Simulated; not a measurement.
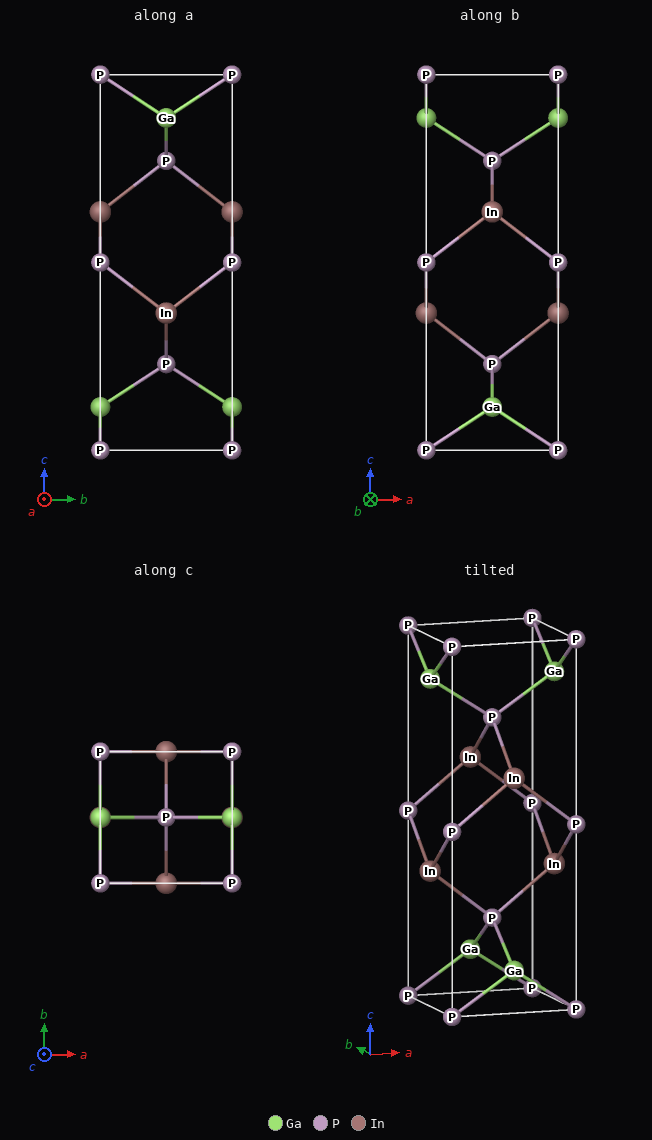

The crystal in a ball-and-stick representation, seen along the a axis, along the b axis, along the c axis and slightly off an axis. The edges of the conventional unit cell are marked.

Lattice parameters: a = 4.005 Å, b = 4.005 Å, c = 11.425 Å, α = 90.00°, β = 90.00°, γ = 90.00°. Put a along x and b in the xy plane.

**Put the structure into a POSCAR file, with free fractional coordinates to two decimals.**

```
Ga P In
1.0
     4.005    0.000    0.000
     0.000    4.005    0.000
     0.000    0.000   11.425
Ga P In
2 4 2
Direct
  0.00 0.50 0.88
  0.50 0.00 0.12
  0.00 0.00 0.00
  0.50 0.50 0.23
  0.00 0.00 0.50
  0.50 0.50 0.77
  0.00 0.50 0.37
  0.50 0.00 0.63
```

Its origin is a structure type filled with these elements by a generator (whether the compound takes this form wasn't checked). Earlier steps of the study, as a rule a relaxation of our own, may have changed the cell and positions, so they can lie some per cent off the listed ones. It was run through an electronic-structure code as a DFT input.
